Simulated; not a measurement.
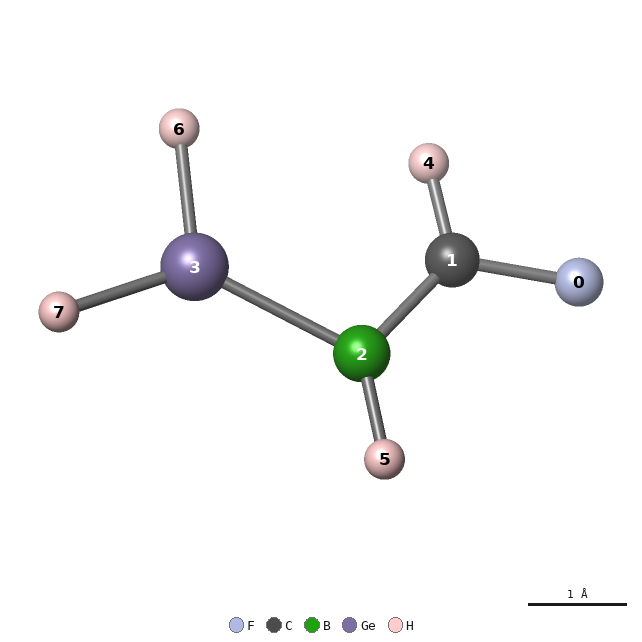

The structure as it stands in the input. Atoms are numbered from 0, in the order of the input.

Input file:

```yaml
crystal:
  periodic: [false, false, false]
  atoms:
    - {symbol: F, position_ang: [-1.966203, 1.648068, -0.364660]}
    - {symbol: C, position_ang: [-0.967911, 0.864720, 0.033880]}
    - {symbol: B, position_ang: [-0.206830, -0.008151, -0.862166]}
    - {symbol: Ge, position_ang: [1.080880, -0.880378, 0.288103]}
    - {symbol: H, position_ang: [-0.823053, 0.983969, 1.108037]}
    - {symbol: H, position_ang: [-0.341550, -0.158689, -2.033613]}
    - {symbol: H, position_ang: [1.142309, -0.587528, 1.800188]}
    - {symbol: H, position_ang: [2.174458, -1.919109, -0.025570]}
basis:
  gaussian: {orbitals: def2-SVP}
hamiltonian: {xc: {name: BLYP}, dispersion: d4}
md: {timestep: 0.5 fs, n_steps: 30, ensemble: nve, temperature: 1000, initial_velocities: maxwell_boltzmann, seed: 979}
```

Command:

```sh
dft run in.yaml --threads 2 --pin off --events-out ev --progress --plain --max-ram 4352MiB
```

What the program printed (its end):

```
mean field -61000.91948783 eV, -2241.7424432695 hartree, gradient 1.8e-5 eV, S^2 0.000000; 1 other end points of the search recorded, 0 dependent functions left out
the calculation of the forces begins
reference -61000.91978609 eV, -2241.7424542302 hartree; 28, 28 occupied and 66, 66 virtual orbitals, 1043 factors
md step    30: t =    15.00 fs  T =   527.0 K  F+E_penalty+E_count = -61001.23716641 eV  E_kin = 0.408722 eV  conserved = -61000.82844433 eV  (29 SCF iters, 3 dispersion substeps)
Total energy: -61001.23746466 eV, -2241.7541287024 hartree
Atom 0 at    -1.914807     1.621222    -0.402531 Å, force     0.164302     0.314790     0.638805 eV/Å
Atom 1 at    -0.920432     0.831429     0.128044 Å, force    -1.487341     0.507407    -0.651500 eV/Å
Atom 2 at    -0.258431    -0.015553    -0.900307 Å, force     0.677609    -0.057593     2.118642 eV/Å
Atom 3 at     1.069205    -0.875313     0.286154 Å, force    -1.312954     1.307670     0.230630 eV/Å
Atom 4 at    -0.913257     0.992700     1.246477 Å, force     0.316152    -0.327995    -0.782007 eV/Å
Atom 5 at    -0.507623     0.049734    -2.044552 Å, force    -0.012620    -0.274851    -0.765452 eV/Å
Atom 6 at     1.163513    -0.487918     1.820806 Å, force    -0.170700    -0.147073    -0.379923 eV/Å
Atom 7 at     2.269745    -1.618783    -0.032462 Å, force     1.825551    -1.322354    -0.409196 eV/Å
Dipole moment:     0.243274    -0.180110     0.310614 e Å
```

The calculation finished and met its thresholds.

Run time: the run behind this (8 atoms in its input) took 29 s on 2 threads of Intel Xeon Platinum 8488C. The host was shared, and the program was a development build.
